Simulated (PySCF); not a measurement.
# epifluorohydrin (C₃H₅FO): core binding energies at several levels of theory

Aim: compute the core binding energies of epifluorohydrin (C₃H₅FO) (`FC[C@@H]1CO1`) at several levels, and see how far they spread and what each costs.

Programs: PySCF 2.14.0, with density-fitted response routines of our own. Each step states its level of theory. These are calculated values for one molecule in the gas phase, unless marked as measured. Atoms count from 0, in the outputs and in this text.

## Step 1: Starting geometry

10 atoms, charge 0, multiplicity 1; geometry from: GFN2-xTB. The atoms were then displaced at random by about 0.01 Å, so the start is not that level's minimum.

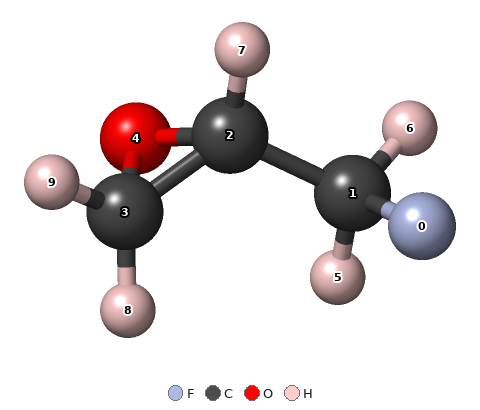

As it starts; fluorine light blue, carbon dark grey, oxygen red, hydrogen pink, atoms numbered; sticks join atoms by distance.

## Step 2: Optimising the geometry at PBE0-D3(BJ)/def2-SVP

What the job is given:

```
{"job": {"xc": "PBE0", "basis": "def2-SVP", "d3": "d3bj", "grid": 1, "shake": 0.01, "kind": "geom"}, "charge": 0, "multiplicity": 1}
F      1.733400     0.010180     1.250760
C      1.232920     0.013150    -0.043970
C     -0.206210     0.519720    -0.076890
C     -1.280060    -0.400960     0.071590
O     -0.968010     0.143360    -1.171980
H      1.294080    -1.010020    -0.401960
H      1.904850     0.660490    -0.634790
H     -0.294050     1.554060     0.264380
H     -1.120550    -1.457840     0.206990
H     -2.245950    -0.053060     0.514830
```

Started as:

```console
> OMP_NUM_THREADS=1 python probes_run.py task.json out
```

The driver reads the jobs from task.json and runs them one after another.

Output:

```text
step   0  E = -291.80439793  max force = 0.045911
step   1  E = -291.80770669  max force = 0.007293
step   2  E = -291.80782501  max force = 0.006169
step   3  E = -291.80820302  max force = 0.002112
step   4  E = -291.80822996  max force = 0.001452
step   5  E = -291.80826330  max force = 0.000634
step   6  E = -291.80827982  max force = 0.000954
step   7  E = -291.80829830  max force = 0.001200
step   8  E = -291.80831422  max force = 0.001111
step   9  E = -291.80832065  max force = 0.000578
step  10  E = -291.80832282  max force = 0.000260
optimisation converged
```

It took 30 s on 1 thread of Arm Neoverse V1, shared host; peak memory 0.45 GiB.

Along the way:

| step | energy from step 0 (eV) | largest force component (eV/Å) |
| --- | --- | --- |
| 0 | 0.0000 | 2.3608 |
| 1 | -0.0900 | 0.3750 |
| 2 | -0.0933 | 0.3172 |
| 3 | -0.1035 | 0.1086 |
| 4 | -0.1043 | 0.0747 |
| 5 | -0.1052 | 0.0326 |
| 6 | -0.1056 | 0.0491 |
| 7 | -0.1061 | 0.0617 |
| 8 | -0.1066 | 0.0571 |
| 9 | -0.1067 | 0.0297 |
| 10 | -0.1068 | 0.0134 |

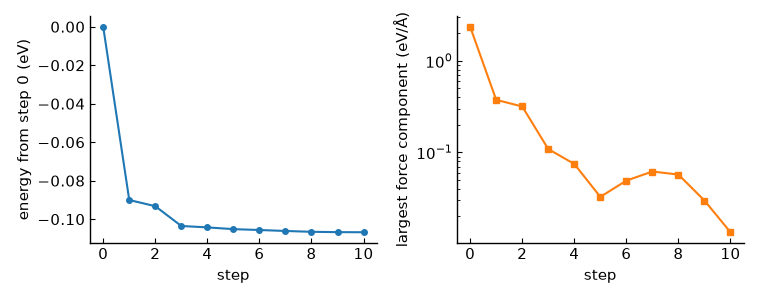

Energy and force, step by step.

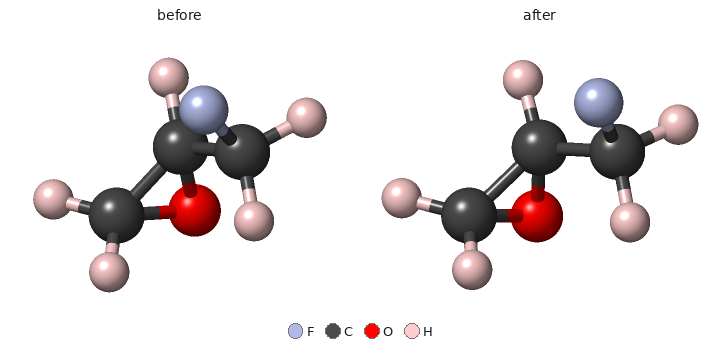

The geometry before (left) and after (right).

Close pairs (by a distance rule), those that changed most:

| bond | before (Å) | after (Å) | change (Å) |
| --- | --- | --- | --- |
| C2–C3 | 1.422 | 1.462 | +0.040 |
| C1–C2 | 1.526 | 1.501 | -0.025 |
| C2–O4 | 1.386 | 1.408 | +0.022 |
| C3–H9 | 1.118 | 1.097 | -0.021 |
| C3–H8 | 1.077 | 1.098 | +0.021 |
| C3–O4 | 1.393 | 1.411 | +0.019 |
| F0–C1 | 1.388 | 1.370 | -0.018 |
| C1–H5 | 1.086 | 1.103 | +0.018 |

The next job starts from the end point, and lists it.

```csv
at the end point,value
point group (found at 0.08 Å tolerance),C1
"rotational constants (GHz, main isotopes)","14.664, 3.196, 2.919"
dipole moment (D),0.53
```

## Step 3: Core holes by ΔSCF: SCAN, X2C

What the job is given:

```
{"job": {"kind": "xps"}, "charge": 0, "multiplicity": 1}
F      1.949405     0.264475     0.844449
C      1.198935     0.148040    -0.295951
C     -0.233016     0.494569    -0.006776
C     -1.202770    -0.537145     0.357160
O     -1.168804     0.013361    -0.941998
H      1.257268    -0.885013    -0.678777
H      1.610797     0.826360    -1.063152
H     -0.403685     1.521929     0.346193
H     -0.872966    -1.580905     0.442285
H     -2.074523    -0.267250     0.966019
```

With the program's defaults for keys left out, this is: delta-SCF UKS SCAN, pcX-2 on the ionised atom, pcseg-1 elsewhere, spin-free X2C.

Output:

```text
ground state, core basis on atom 0 (F), 126 functions
  cycle   1  E = -292.34040169  |g| = 6.69e-01
  cycle   2  E = -292.17787311  |g| = 1.20e+00
  cycle   3  E = -292.41099317  |g| = 1.13e-01
  cycle   4  E = -292.41312984  |g| = 6.16e-02
  cycle   5  E = -292.41375858  |g| = 1.68e-02
  cycle   6  E = -292.41380392  |g| = 5.57e-03
  cycle   7  E = -292.41380917  |g| = 6.77e-04
  cycle   8  E = -292.41380960  |g| = 4.84e-04
  E(ground) = -292.42119237 Eh
hole in F 1s of atom 0
  cycle   1  E = -266.06607213  |g| = 2.58e+00
  cycle   2  E = -264.56488725  |g| = 2.66e+00
  cycle   3  E = -266.14161835  |g| = 1.34e+00
  cycle   4  E = -266.89376813  |g| = 3.99e-01
  cycle   5  E = -266.92864656  |g| = 2.21e-01
  cycle   6  E = -266.94751642  |g| = 5.24e-02
  cycle   7  E = -266.94862992  |g| = 9.36e-03
  cycle   8  E = -266.94866660  |g| = 4.58e-03
  cycle   9  E = -266.94867636  |g| = 8.75e-04
  cycle  10  E = -266.94867708  |g| = 3.54e-04
  E(ion) = -266.96210632 Eh   <S^2> = 0.7571   hole on atom = 1.000   binding energy = 692.777 eV
ground state, core basis on atom 1 (C), 126 functions
  cycle   1  E = -292.37136046  |g| = 8.80e-02
  cycle   2  E = -292.36994181  |g| = 1.17e-01
  cycle   3  E = -292.37200593  |g| = 2.06e-02
  cycle   4  E = -292.37206955  |g| = 6.56e-03
  cycle   5  E = -292.37207823  |g| = 1.23e-03
  cycle   6  E = -292.37208012  |g| = 3.48e-04
  E(ground) = -292.37718272 Eh
hole in C 1s of atom 1
  cycle   1  E = -281.04269015  |g| = 1.50e+00
  cycle   2  E = -277.93156683  |g| = 2.67e+00
  cycle   3  E = -281.03093893  |g| = 1.17e+00
  cycle   4  E = -281.51814129  |g| = 4.17e-01
  cycle   5  E = -281.57640932  |g| = 1.65e-01
  cycle   6  E = -281.58483756  |g| = 5.94e-02
  cycle   7  E = -281.58634498  |g| = 1.57e-02
  cycle   8  E = -281.58641911  |g| = 9.91e-03
  cycle   9  E = -281.58646302  |g| = 2.73e-03
  cycle  10  E = -281.58646667  |g| = 1.74e-03
  cycle  11  E = -281.58646956  |g| = 5.86e-04
  cycle  12  E = -281.58646885  |g| = 1.27e-04
  E(ion) = -281.59226772 Eh   <S^2> = 0.7721   hole on atom = 1.000   binding energy = 293.472 eV
ground state, core basis on atom 2 (C), 126 functions
  cycle   1  E = -292.37194106  |g| = 6.06e-02
  cycle   2  E = -292.37192001  |g| = 2.74e-02
  cycle   3  E = -292.37194640  |g| = 2.58e-02
  cycle   4  E = -292.37206110  |g| = 5.71e-03
  cycle   5  E = -292.37206719  |g| = 1.21e-03
  cycle   6  E = -292.37206846  |g| = 4.34e-04
  E(ground) = -292.37812536 Eh
hole in C 1s of atom 2
  cycle   1  E = -281.06020950  |g| = 1.51e+00
  cycle   2  E = -280.03984159  |g| = 2.11e+00
  cycle   3  E = -281.52017759  |g| = 5.10e-01
  cycle   4  E = -281.57385473  |g| = 3.40e-01
  cycle   5  E = -281.61535775  |g| = 7.83e-02
  cycle   6  E = -281.61741008  |g| = 3.52e-02
  cycle   7  E = -281.61786852  |g| = 1.01e-02
  cycle   8  E = -281.61790588  |g| = 5.42e-03
  cycle   9  E = -281.61792221  |g| = 1.80e-03
  cycle  10  E = -281.61792613  |g| = 9.59e-04
  cycle  11  E = -281.61792664  |g| = 3.33e-04
  E(ion) = -281.62291301 Eh   <S^2> = 0.7740   hole on atom = 1.000   binding energy = 292.664 eV
ground state, core basis on atom 3 (C), 126 functions
  cycle   1  E = -292.37060018  |g| = 5.82e-02
  cycle   2  E = -292.37057396  |g| = 2.15e-02
  cycle   3  E = -292.37054223  |g| = 2.51e-02
  cycle   4  E = -292.37066857  |g| = 5.27e-03
  cycle   5  E = -292.37067555  |g| = 8.85e-04
  cycle   6  E = -292.37067459  |g| = 2.09e-04
  E(ground) = -292.37658610 Eh
hole in C 1s of atom 3
  cycle   1  E = -281.06442592  |g| = 1.50e+00
  cycle   2  E = -280.03304330  |g| = 2.05e+00
  cycle   3  E = -281.54682952  |g| = 4.28e-01
  cycle   4  E = -281.59997465  |g| = 2.34e-01
  cycle   5  E = -281.61658238  |g| = 8.63e-02
  cycle   6  E = -281.61918535  |g| = 2.90e-02
  cycle   7  E = -281.61953472  |g| = 9.12e-03
  cycle   8  E = -281.61956810  |g| = 5.80e-03
  cycle   9  E = -281.61958534  |g| = 2.02e-03
  cycle  10  E = -281.61958932  |g| = 1.09e-03
  cycle  11  E = -281.61959003  |g| = 4.13e-04
  E(ion) = -281.62411192 Eh   <S^2> = 0.7734   hole on atom = 1.000   binding energy = 292.590 eV
ground state, core basis on atom 4 (O), 126 functions
  cycle   1  E = -292.39871919  |g| = 9.43e-02
  cycle   2  E = -292.39839013  |g| = 5.11e-02
  cycle   3  E = -292.39813443  |g| = 6.43e-02
  cycle   4  E = -292.39885224  |g| = 4.95e-03
  cycle   5  E = -292.39885804  |g| = 7.68e-04
  cycle   6  E = -292.39885815  |g| = 1.92e-04
  E(ground) = -292.40264055 Eh
hole in O 1s of atom 4
  cycle   1  E = -271.77090272  |g| = 2.22e+00
  cycle   2  E = -270.96659335  |g| = 2.41e+00
  cycle   3  E = -272.47131062  |g| = 6.06e-01
  cycle   4  E = -272.54051863  |g| = 3.90e-01
  cycle   5  E = -272.58704213  |g| = 1.03e-01
  cycle   6  E = -272.59042770  |g| = 2.27e-02
  cycle   7  E = -272.59064884  |g| = 6.20e-03
  cycle   8  E = -272.59066658  |g| = 1.32e-03
  cycle   9  E = -272.59066769  |g| = 3.58e-04
  E(ion) = -272.59528392 Eh   <S^2> = 0.7654   hole on atom = 1.000   binding energy = 538.986 eV
```

Run time: 24 s. Hardware: 1 thread of Arm Neoverse V1, shared host; peak memory 0.49 GiB.

Binding energies by hole, beside the orbital energy of the ground state; the difference holds orbital relaxation and, for a density functional, its self-interaction error:

| hole | stands for | environment | ΔSCF (eV) | −ε (eV) | ⟨S²⟩ |
| --- | --- | --- | --- | --- | --- |
| F1s on F0 | F0 | fluorine on an sp3 carbon | 692.78 | 666.6 | 0.757 |
| C1s on C1 | C1 | sp3 CH2 bonded to F | 293.47 | 275.9 | 0.772 |
| C1s on C2 | C2 | epoxide ring carbon | 292.66 | 275.5 | 0.774 |
| C1s on C3 | C3 | epoxide ring carbon | 292.59 | 275.3 | 0.773 |
| O1s on O4 | O4 | ether oxygen | 538.99 | 517.3 | 0.765 |

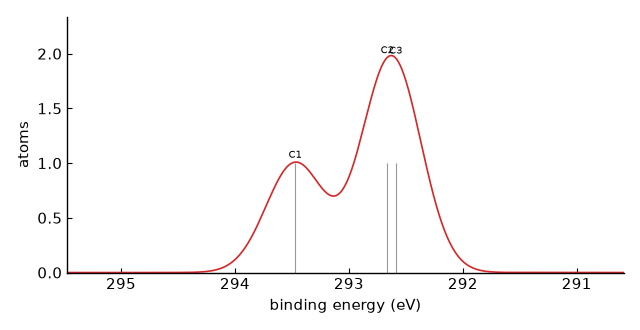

The C1s photoelectron lines, weighted by the number of atoms. Lines are broadened to a width of 0.60 eV (Gaussian).

## Step 4: Core-electron binding energies: B3LYP, X2C

Same as in step 3 but for these lines:

```diff
@@ -1,2 +1,2 @@
-{"job": {"kind": "xps"}, "charge": 0, "multiplicity": 1}
+{"job": {"kind": "xps", "xc": "B3LYP"}, "charge": 0, "multiplicity": 1}
 F      1.949405     0.264475     0.844449
```

Method: delta-SCF UKS B3LYP, pcX-2 on the ionised atom, pcseg-1 elsewhere, spin-free X2C.

Output:

```text
ground state, core basis on atom 0 (F), 126 functions
  cycle   1  E = -292.45265443  |g| = 6.86e-01
  cycle   2  E = -292.30706688  |g| = 1.16e+00
  cycle   3  E = -292.53132029  |g| = 8.24e-02
  cycle   4  E = -292.53220550  |g| = 5.23e-02
  cycle   5  E = -292.53264027  |g| = 9.66e-03
  cycle   6  E = -292.53265341  |g| = 3.55e-03
  cycle   7  E = -292.53265593  |g| = 2.70e-04
  E(ground) = -292.53279778 Eh
hole in F 1s of atom 0
  cycle   1  E = -266.19422859  |g| = 2.60e+00
  cycle   2  E = -265.63586079  |g| = 2.40e+00
  cycle   3  E = -266.78010739  |g| = 8.60e-01
  cycle   4  E = -267.00162857  |g| = 4.72e-01
  cycle   5  E = -267.07982228  |g| = 1.13e-01
  cycle   6  E = -267.08436506  |g| = 3.66e-02
  cycle   7  E = -267.08495469  |g| = 4.14e-03
  cycle   8  E = -267.08496214  |g| = 2.22e-03
  cycle   9  E = -267.08496456  |g| = 4.36e-04
  E(ion) = -267.08490099 Eh   <S^2> = 0.7549   hole on atom = 1.000   binding energy = 692.473 eV
ground state, core basis on atom 1 (C), 126 functions
  cycle   1  E = -292.48459674  |g| = 6.59e-02
  cycle   2  E = -292.48396750  |g| = 8.15e-02
  cycle   3  E = -292.48502671  |g| = 1.14e-02
  cycle   4  E = -292.48504621  |g| = 2.37e-03
  cycle   5  E = -292.48504786  |g| = 2.26e-04
  E(ground) = -292.48496617 Eh
hole in C 1s of atom 1
  cycle   1  E = -281.15867561  |g| = 1.51e+00
  cycle   2  E = -279.05893771  |g| = 2.51e+00
  cycle   3  E = -281.42914465  |g| = 8.16e-01
  cycle   4  E = -281.64306222  |g| = 3.88e-01
  cycle   5  E = -281.69287899  |g| = 9.68e-02
  cycle   6  E = -281.69613459  |g| = 3.46e-02
  cycle   7  E = -281.69667129  |g| = 7.85e-03
  cycle   8  E = -281.69669397  |g| = 3.97e-03
  cycle   9  E = -281.69670284  |g| = 1.14e-03
  cycle  10  E = -281.69670316  |g| = 7.77e-04
  cycle  11  E = -281.69670359  |g| = 2.10e-04
  E(ion) = -281.69662469 Eh   <S^2> = 0.7610   hole on atom = 1.000   binding energy = 293.566 eV
ground state, core basis on atom 2 (C), 126 functions
  cycle   1  E = -292.48455506  |g| = 4.76e-02
  cycle   2  E = -292.48447726  |g| = 3.34e-02
  cycle   3  E = -292.48462599  |g| = 1.81e-02
  cycle   4  E = -292.48467916  |g| = 5.33e-03
  cycle   5  E = -292.48468492  |g| = 5.87e-04
  cycle   6  E = -292.48468406  |g| = 1.85e-04
  E(ground) = -292.48486664 Eh
hole in C 1s of atom 2
  cycle   1  E = -281.17610074  |g| = 1.52e+00
  cycle   2  E = -280.38714470  |g| = 1.99e+00
  cycle   3  E = -281.65976773  |g| = 4.21e-01
  cycle   4  E = -281.69914119  |g| = 2.69e-01
  cycle   5  E = -281.72513465  |g| = 4.91e-02
  cycle   6  E = -281.72601741  |g| = 1.83e-02
  cycle   7  E = -281.72614786  |g| = 4.11e-03
  cycle   8  E = -281.72615610  |g| = 2.01e-03
  cycle   9  E = -281.72615946  |g| = 7.21e-04
  cycle  10  E = -281.72616012  |g| = 2.81e-04
  E(ion) = -281.72633380 Eh   <S^2> = 0.7621   hole on atom = 1.000   binding energy = 292.755 eV
ground state, core basis on atom 3 (C), 126 functions
  cycle   1  E = -292.48346438  |g| = 4.67e-02
  cycle   2  E = -292.48335772  |g| = 3.26e-02
  cycle   3  E = -292.48352628  |g| = 1.73e-02
  cycle   4  E = -292.48358875  |g| = 3.87e-03
  cycle   5  E = -292.48359072  |g| = 3.62e-04
  E(ground) = -292.48402402 Eh
hole in C 1s of atom 3
  cycle   1  E = -281.17947632  |g| = 1.51e+00
  cycle   2  E = -280.49789086  |g| = 1.89e+00
  cycle   3  E = -281.66486804  |g| = 4.05e-01
  cycle   4  E = -281.69910227  |g| = 2.72e-01
  cycle   5  E = -281.72629572  |g| = 4.46e-02
  cycle   6  E = -281.72705819  |g| = 1.36e-02
  cycle   7  E = -281.72714922  |g| = 2.67e-03
  cycle   8  E = -281.72715525  |g| = 1.48e-03
  cycle   9  E = -281.72715696  |g| = 8.47e-04
  cycle  10  E = -281.72715797  |g| = 2.85e-04
  E(ion) = -281.72754426 Eh   <S^2> = 0.7622   hole on atom = 1.000   binding energy = 292.699 eV
ground state, core basis on atom 4 (O), 126 functions
  cycle   1  E = -292.51086818  |g| = 6.74e-02
  cycle   2  E = -292.51068509  |g| = 4.13e-02
  cycle   3  E = -292.51071389  |g| = 3.91e-02
  cycle   4  E = -292.51097138  |g| = 1.81e-03
  cycle   5  E = -292.51097191  |g| = 6.39e-04
  cycle   6  E = -292.51097167  |g| = 3.46e-05
  E(ground) = -292.51110851 Eh
hole in O 1s of atom 4
  cycle   1  E = -271.89476331  |g| = 2.23e+00
  cycle   2  E = -271.33288790  |g| = 2.32e+00
  cycle   3  E = -272.65677599  |g| = 4.21e-01
  cycle   4  E = -272.69860764  |g| = 1.88e-01
  cycle   5  E = -272.70930435  |g| = 5.86e-02
  cycle   6  E = -272.71034155  |g| = 1.18e-02
  cycle   7  E = -272.71040449  |g| = 2.37e-03
  cycle   8  E = -272.71040782  |g| = 5.50e-04
  cycle   9  E = -272.71040807  |g| = 1.86e-04
  E(ion) = -272.71055200 Eh   <S^2> = 0.7588   hole on atom = 1.000   binding energy = 538.801 eV
```

Wall time 25 s (1 thread of Arm Neoverse V1, shared host); peak memory 0.53 GiB.

Binding energies by hole, beside the orbital energy of the ground state; the difference holds orbital relaxation and, for a density functional, its self-interaction error:

```
     hole  stands for                environment  ΔSCF (eV)  −ε (eV)   ⟨S²⟩
F1s on F0          F0  fluorine on an sp3 carbon     692.47    672.0  0.755
C1s on C1          C1        sp3 CH2 bonded to F     293.57    279.3  0.761
C1s on C2          C2        epoxide ring carbon     292.75    278.8  0.762
C1s on C3          C3        epoxide ring carbon     292.70    278.7  0.762
O1s on O4          O4               ether oxygen     538.80    521.6  0.759
```

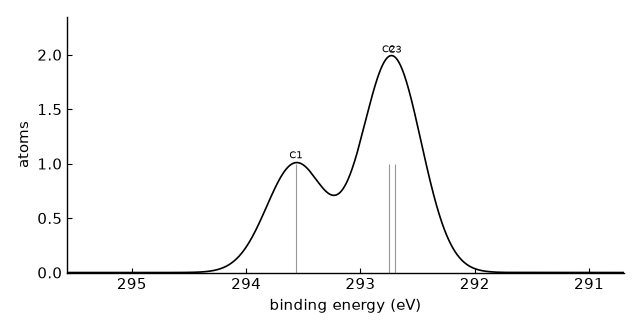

The C1s photoelectron lines, weighted by the number of atoms. Lines are broadened to a width of 0.60 eV (Gaussian).

## Step 5: X-ray photoelectron lines: PBE0, X2C

Same as in step 4 but for these lines:

```diff
@@ -1,2 +1,2 @@
-{"job": {"kind": "xps", "xc": "B3LYP"}, "charge": 0, "multiplicity": 1}
+{"job": {"kind": "xps", "xc": "PBE0"}, "charge": 0, "multiplicity": 1}
 F      1.949405     0.264475     0.844449
```

Method: delta-SCF UKS PBE0, pcX-2 on the ionised atom, pcseg-1 elsewhere, spin-free X2C.

Output:

```text
ground state, core basis on atom 0 (F), 126 functions
  cycle   1  E = -292.14216111  |g| = 6.37e-01
  cycle   2  E = -292.04338974  |g| = 1.00e+00
  cycle   3  E = -292.21158800  |g| = 6.71e-02
  cycle   4  E = -292.21213035  |g| = 4.37e-02
  cycle   5  E = -292.21243362  |g| = 7.37e-03
  cycle   6  E = -292.21244118  |g| = 2.35e-03
  cycle   7  E = -292.21244201  |g| = 2.56e-04
  E(ground) = -292.21255276 Eh
hole in F 1s of atom 0
  cycle   1  E = -265.89244217  |g| = 2.59e+00
  cycle   2  E = -265.70803835  |g| = 2.17e+00
  cycle   3  E = -266.63299774  |g| = 6.23e-01
  cycle   4  E = -266.71352468  |g| = 4.32e-01
  cycle   5  E = -266.78418395  |g| = 7.05e-02
  cycle   6  E = -266.78589142  |g| = 2.56e-02
  cycle   7  E = -266.78619334  |g| = 2.36e-03
  cycle   8  E = -266.78619635  |g| = 1.38e-03
  cycle   9  E = -266.78619706  |g| = 3.62e-04
  E(ion) = -266.78611093 Eh   <S^2> = 0.7555   hole on atom = 1.000   binding energy = 691.889 eV
ground state, core basis on atom 1 (C), 126 functions
  cycle   1  E = -292.16434728  |g| = 8.60e-02
  cycle   2  E = -292.16360631  |g| = 9.39e-02
  cycle   3  E = -292.16497282  |g| = 1.64e-02
  cycle   4  E = -292.16501662  |g| = 1.66e-03
  cycle   5  E = -292.16501677  |g| = 3.02e-04
  E(ground) = -292.16492649 Eh
hole in C 1s of atom 1
  cycle   1  E = -280.86114502  |g| = 1.51e+00
  cycle   2  E = -279.77997395  |g| = 2.05e+00
  cycle   3  E = -281.27300167  |g| = 5.46e-01
  cycle   4  E = -281.35496338  |g| = 3.38e-01
  cycle   5  E = -281.39553870  |g| = 7.29e-02
  cycle   6  E = -281.39748678  |g| = 2.26e-02
  cycle   7  E = -281.39774233  |g| = 5.10e-03
  cycle   8  E = -281.39776422  |g| = 3.30e-03
  cycle   9  E = -281.39777247  |g| = 1.15e-03
  cycle  10  E = -281.39777375  |g| = 4.70e-04
  E(ion) = -281.39769268 Eh   <S^2> = 0.7646   hole on atom = 1.000   binding energy = 292.991 eV
ground state, core basis on atom 2 (C), 126 functions
  cycle   1  E = -292.16546005  |g| = 6.23e-02
  cycle   2  E = -292.16543623  |g| = 2.80e-02
  cycle   3  E = -292.16550026  |g| = 2.19e-02
  cycle   4  E = -292.16558506  |g| = 4.37e-03
  cycle   5  E = -292.16558846  |g| = 5.22e-04
  cycle   6  E = -292.16558805  |g| = 1.54e-04
  E(ground) = -292.16574418 Eh
hole in C 1s of atom 2
  cycle   1  E = -280.87854624  |g| = 1.52e+00
  cycle   2  E = -280.25900349  |g| = 1.85e+00
  cycle   3  E = -281.36626127  |g| = 4.01e-01
  cycle   4  E = -281.40656853  |g| = 2.33e-01
  cycle   5  E = -281.42614250  |g| = 4.22e-02
  cycle   6  E = -281.42681492  |g| = 1.50e-02
  cycle   7  E = -281.42690839  |g| = 3.80e-03
  cycle   8  E = -281.42691812  |g| = 2.09e-03
  cycle   9  E = -281.42692194  |g| = 8.15e-04
  cycle  10  E = -281.42692287  |g| = 2.57e-04
  E(ion) = -281.42707603 Eh   <S^2> = 0.7663   hole on atom = 1.000   binding energy = 292.214 eV
ground state, core basis on atom 3 (C), 126 functions
  cycle   1  E = -292.16372104  |g| = 6.21e-02
  cycle   2  E = -292.16364096  |g| = 3.16e-02
  cycle   3  E = -292.16375392  |g| = 2.25e-02
  cycle   4  E = -292.16386396  |g| = 2.99e-03
  cycle   5  E = -292.16386523  |g| = 3.52e-04
  E(ground) = -292.16424167 Eh
hole in C 1s of atom 3
  cycle   1  E = -280.88198816  |g| = 1.51e+00
  cycle   2  E = -280.36161710  |g| = 1.76e+00
  cycle   3  E = -281.37098270  |g| = 3.88e-01
  cycle   4  E = -281.40698409  |g| = 2.37e-01
  cycle   5  E = -281.42773446  |g| = 3.84e-02
  cycle   6  E = -281.42831544  |g| = 1.15e-02
  cycle   7  E = -281.42838451  |g| = 2.81e-03
  cycle   8  E = -281.42839360  |g| = 1.61e-03
  cycle   9  E = -281.42839616  |g| = 9.01e-04
  cycle  10  E = -281.42839622  |g| = 2.71e-04
  E(ion) = -281.42873596 Eh   <S^2> = 0.7663   hole on atom = 1.000   binding energy = 292.128 eV
ground state, core basis on atom 4 (O), 126 functions
  cycle   1  E = -292.19142847  |g| = 9.13e-02
  cycle   2  E = -292.19126051  |g| = 4.16e-02
  cycle   3  E = -292.19118664  |g| = 4.68e-02
  cycle   4  E = -292.19156035  |g| = 2.48e-03
  cycle   5  E = -292.19156099  |g| = 5.74e-04
  cycle   6  E = -292.19156101  |g| = 4.82e-05
  E(ground) = -292.19165134 Eh
hole in O 1s of atom 4
  cycle   1  E = -271.58917025  |g| = 2.23e+00
  cycle   2  E = -271.16790353  |g| = 2.20e+00
  cycle   3  E = -272.36095839  |g| = 3.90e-01
  cycle   4  E = -272.39957157  |g| = 1.49e-01
  cycle   5  E = -272.40641155  |g| = 4.76e-02
  cycle   6  E = -272.40709895  |g| = 9.89e-03
  cycle   7  E = -272.40714331  |g| = 2.30e-03
  cycle   8  E = -272.40714736  |g| = 6.77e-04
  cycle   9  E = -272.40714736  |g| = 2.59e-04
  E(ion) = -272.40723514 Eh   <S^2> = 0.7607   hole on atom = 1.000   binding energy = 538.361 eV
```

Wall time 23 s (1 thread of Arm Neoverse V1, shared host); peak memory 0.53 GiB.

The holes in one table. −ε is the ground-state orbital energy:

| hole | stands for | environment | ΔSCF (eV) | −ε (eV) | ⟨S²⟩ |
| --- | --- | --- | --- | --- | --- |
| F1s on F0 | F0 | fluorine on an sp3 carbon | 691.89 | 674.4 | 0.756 |
| C1s on C1 | C1 | sp3 CH2 bonded to F | 292.99 | 280.6 | 0.765 |
| C1s on C2 | C2 | epoxide ring carbon | 292.21 | 280.2 | 0.766 |
| C1s on C3 | C3 | epoxide ring carbon | 292.13 | 280.0 | 0.766 |
| O1s on O4 | O4 | ether oxygen | 538.36 | 523.8 | 0.761 |

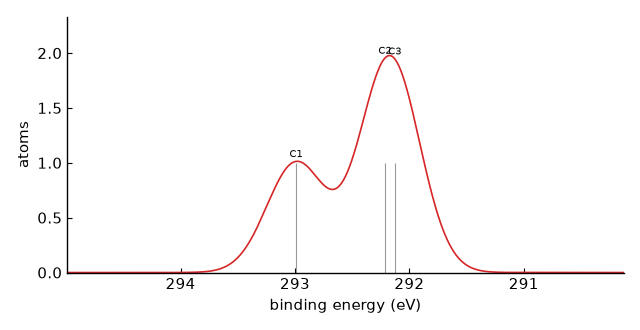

The C1s photoelectron lines, weighted by the number of atoms. Lines are broadened to a width of 0.60 eV (Gaussian).

[end of part 1 of 3]
